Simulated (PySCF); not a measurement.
# triplet AgI at 5 levels

Aim: a comparison of 5 runs (U-wB97X/def2-TZVPPD, UBHLYP/def2-TZVPPD, UM06-L/def2-TZVPPD, UPBE/def2-TZVPPD, UPBE0/def2-TZVPPD) of triplet AgI. 

The calculation is run with PySCF 2.14.0.

## Step 1: The molecule

AgI has 2 atoms, charge 0, and is taken as a triplet. SMILES of the parent species: `[Ag][I]`. The bond length is the one measured for the parent species. That shape belongs to the parent species and isn't relaxed for this state.

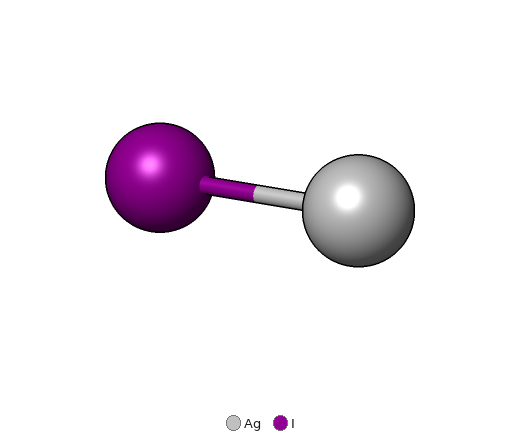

Viewed from a chosen angle; silver light grey, iodine purple.

## Step 2: A single-point energy at U-wB97X/def2-TZVPPD (core potential) (run 1)

calc.py

```python
from pyscf import gto, dft

mol = gto.Mole()
mol.atom = 'Ag 0.000000 0.000000 0.000000; I 0.000000 0.000000 2.544621'
mol.verbose = 4
mol.spin = 2
mol.max_memory = 1860
mol.ecp = 'def2-svp'
mol.basis = 'def2-tzvppd'
mol.build()

mf = dft.UKS(mol, xc='wb97x')
mf.conv_tol = 1e-10
mf.grids.level = 5
mf.kernel()
if not mf.converged:
    mf = mf.newton().run(mf.mo_coeff, mf.mo_occ)

e_final = mf.e_tot
print('E(%s) = %.9f' % ('WB97X', e_final))
```

The run is started by

```bash
$ OMP_NUM_THREADS=1 python calc.py
```

Standard output:

```text
<dir> SyntaxWarning: invalid escape sequence '\W'
  S = {(paw_set(r)[0], bool(re.search(r"spin_orbit\W+true|paw_fr", str((r.get("files") or {}).get("input") or "")) or re.search("(?i)spin.orbit\W+(value\W+)?(true|yes)|value\W+spin-orbit", json.dumps(r.get("inputs"), default=str)))) for r in records}

PySCF version 2.14.0

[... 49 lines left out ...]
WARN: beta  nocc = 21  HOMO -1.41438773949088 >= LUMO -1.41438773949086
[... 1 line left out ...]
WARN: HOMO -0.981197041745178 >= LUMO -1.41438773949086
[... 74 lines left out ...]
converged SCF energy = -444.707390199573  <S^2> = 2.0060383  2S+1 = 3.0040229
E(WB97X) = -444.707390200
```

Run time: 57 s. Hardware: 1 thread of Arm Neoverse V1, shared host; peak memory 0.62 GiB.

## Step 3: The energy at UBHLYP/def2-TZVPPD (core potential) (run 2)

calc.py

```python
from pyscf import gto, dft

mol = gto.M(
    atom='''
Ag       0.000000       0.000000       0.000000
I        0.000000       0.000000       2.544621
''',
    ecp='def2-svp',
    spin=2,
    max_memory=1860,
    basis='def2-tzvppd',
    verbose=3,
)

mf = dft.UKS(mol, xc='bhandhlyp')
mf.grids.level = 5
mf.conv_tol = 1e-10
mf.kernel()
if not mf.converged:
    mf = mf.newton().run(mf.mo_coeff, mf.mo_occ)

e_tot = mf.e_tot
print('E(%s) = %.9f' % ('BHLYP', e_tot))
```

The run is started by

```bash
$ OMP_NUM_THREADS=1 python calc.py
```

Standard output:

```text
<dir> SyntaxWarning: invalid escape sequence '\W'
  S = {(paw_set(r)[0], bool(re.search(r"spin_orbit\W+true|paw_fr", str((r.get("files") or {}).get("input") or "")) or re.search("(?i)spin.orbit\W+(value\W+)?(true|yes)|value\W+spin-orbit", json.dumps(r.get("inputs"), default=str)))) for r in records}

WARN: HOMO -0.988596370483341 >= LUMO -1.38551985679929

WARN: HOMO 0.0867849075735128 >= LUMO 0.0863932377789966

WARN: HOMO -0.192681890142016 >= LUMO -0.234384007291439

WARN: HOMO -0.165933853659181 >= LUMO -0.215199967394782

WARN: HOMO -0.172688014216674 >= LUMO -0.191220596468336

WARN: HOMO -0.176211639611219 >= LUMO -0.191371129333765

WARN: HOMO -0.176329729707101 >= LUMO -0.191936144087927

WARN: HOMO -0.176338421154315 >= LUMO -0.191904391775665

WARN: HOMO -0.176416709088262 >= LUMO -0.191816447734231

WARN: HOMO -0.176548801249799 >= LUMO -0.191806333169646

WARN: HOMO -0.176567049285224 >= LUMO -0.191800927555994

WARN: HOMO -0.176578332885263 >= LUMO -0.191802967407931

WARN: HOMO -0.176579508027349 >= LUMO -0.191802976318332

WARN: HOMO -0.176579690016539 >= LUMO -0.191803393056895

WARN: HOMO -0.176579515577846 >= LUMO -0.191803331845636

converged SCF energy = -444.500077358418  <S^2> = 2.0060171  2S+1 = 3.0040087
E(BHLYP) = -444.500077358
```

It took 32 s on 1 thread of Arm Neoverse V1, shared host; peak memory 0.6 GiB.

Run 3 isn't shown in full; the table further down has it.

## Step 4: The energy at UPBE/def2-TZVPPD (core potential) (run 4)

run.py

```python
from pyscf import gto, dft

mol = gto.Mole()
mol.atom = [
    ('Ag', (0.000000, 0.000000, 0.000000)),
    ('I', (0.000000, 0.000000, 2.544621)),
]
mol.basis = 'def2-tzvppd'
mol.max_memory = 1860
mol.verbose = 4
mol.charge = 0
mol.ecp = 'def2-svp'
mol.spin = 2
mol.build()

mf = dft.UKS(mol)
mf.xc = 'pbe'
mf.grids.level = 5
mf.conv_tol = 1e-10
mf.kernel()
if not mf.converged:
    mf = mf.newton().run(mf.mo_coeff, mf.mo_occ)

e_final = mf.e_tot
print('Final energy', e_final)
```

The run is started by

```bash
$ OMP_NUM_THREADS=1 python run.py
```

Standard output:

```text
<dir> SyntaxWarning: invalid escape sequence '\W'
  S = {(paw_set(r)[0], bool(re.search(r"spin_orbit\W+true|paw_fr", str((r.get("files") or {}).get("input") or "")) or re.search("(?i)spin.orbit\W+(value\W+)?(true|yes)|value\W+spin-orbit", json.dumps(r.get("inputs"), default=str)))) for r in records}

PySCF version 2.14.0

[... 71 lines left out ...]
[... the frontier-level lines of each cycle are left out ...]
[... 27 lines left out ...]
[... 23 lines left out ...]
[... 23 lines left out ...]
[... 1 line left out ...]
cycle= 17 E= -444.654621168672  delta_E= -3.67e-10  |g|= 3.57e-06  |ddm|= 3.15e-05


cycle= 18 E= -444.654621168679  delta_E= -6.93e-12  |g|= 1.42e-06  |ddm|= 6.91e-06


Extra cycle  E= -444.654621168654  delta_E= 2.46e-11  |g|= 7.06e-06  |ddm|= 1.54e-05
converged SCF energy = -444.654621168654  <S^2> = 2.0030485  2S+1 = 3.0020316
Final energy -444.6546211686543
```

It took 38 s on 1 thread of Arm Neoverse V1, shared host; peak memory 0.61 GiB.

## Step 5: The energy at UPBE0/def2-TZVPPD (core potential) (run 5)

job.py

```python
from pyscf import gto, dft

molecule = gto.M(
    atom='Ag 0.000000 0.000000 0.000000; I 0.000000 0.000000 2.544621',
    max_memory=1860,
    ecp='def2-svp',
    verbose=4,
    charge=0,
    spin=2,
    basis='def2-tzvppd',
)

mf = dft.UKS(molecule)
mf.xc = 'pbe0'
mf.grids.level = 5
mf.conv_tol = 1e-10
mf.kernel()
if not mf.converged:
    mf = mf.newton().run(mf.mo_coeff, mf.mo_occ)

e_final = mf.e_tot
print('E(%s) = %.9f' % ('PBE0', e_final))
```

The run is started by

```bash
$ OMP_NUM_THREADS=1 python job.py
```

Standard output:

```text
<dir> SyntaxWarning: invalid escape sequence '\W'
  S = {(paw_set(r)[0], bool(re.search(r"spin_orbit\W+true|paw_fr", str((r.get("files") or {}).get("input") or "")) or re.search("(?i)spin.orbit\W+(value\W+)?(true|yes)|value\W+spin-orbit", json.dumps(r.get("inputs"), default=str)))) for r in records}

PySCF version 2.14.0

[... 49 lines left out ...]
[... the frontier-level lines of each cycle are left out ...]
[... 25 lines left out ...]
[... 17 lines left out ...]
[... 17 lines left out ...]
[... 17 lines left out ...]
[... 1 line left out ...]
cycle= 15 E= -444.655285177159  delta_E= -2.01e-09  |g|= 8.38e-06  |ddm|= 0.000161


cycle= 16 E= -444.655285177203  delta_E= -4.42e-11  |g|= 2.59e-06  |ddm|= 1.84e-05


Extra cycle  E= -444.655285177204  delta_E= -7.96e-13  |g|= 3.29e-06  |ddm|= 5.52e-06
converged SCF energy = -444.655285177204  <S^2> = 2.0056339  2S+1 = 3.0037536
E(PBE0) = -444.655285177
```

It took 29 s on 1 thread of Arm Neoverse V1, shared host; peak memory 0.6 GiB.

## Step 6: The series

```tsv
run	level	energy (Eh)	dipole moment (D)	HOMO energy (eV)	⟨S²⟩	wall time
1	U-wB97X/def2-TZVPPD (core potential)	-444.707390	2.68	-6.00	2.006	57 s
2	UBHLYP/def2-TZVPPD (core potential)	-444.500077	2.74	-4.80	2.006	32 s
3	UM06-L/def2-TZVPPD (core potential)	-444.920636	2.01	-3.58	2.005	2.1 min
4	UPBE/def2-TZVPPD (core potential)	-444.654621	1.78	-3.94	2.003	38 s
5	UPBE0/def2-TZVPPD (core potential)	-444.655285	2.31	-4.44	2.006	29 s
```

## Step 7: Results

```
                                 quantity          value
                      run 5: total energy  -444.65529 Eh
                     run 5: dipole moment         2.31 D
run 5: HOMO energy (highest over α and β)       -4.44 eV
                              run 5: ⟨S²⟩          2.006
```

What this shows: The dipole moment (its size) runs from 1.78 D (UPBE/def2-TZVPPD) to 2.74 D (UBHLYP/def2-TZVPPD). Totals of different functionals can't be ranked against each other. All runs together took 4.7 min, the longest 2.1 min.

Huber and Herzberg's tables give the ground state of this molecule as 1Σ+; the runs here treat another spin state.
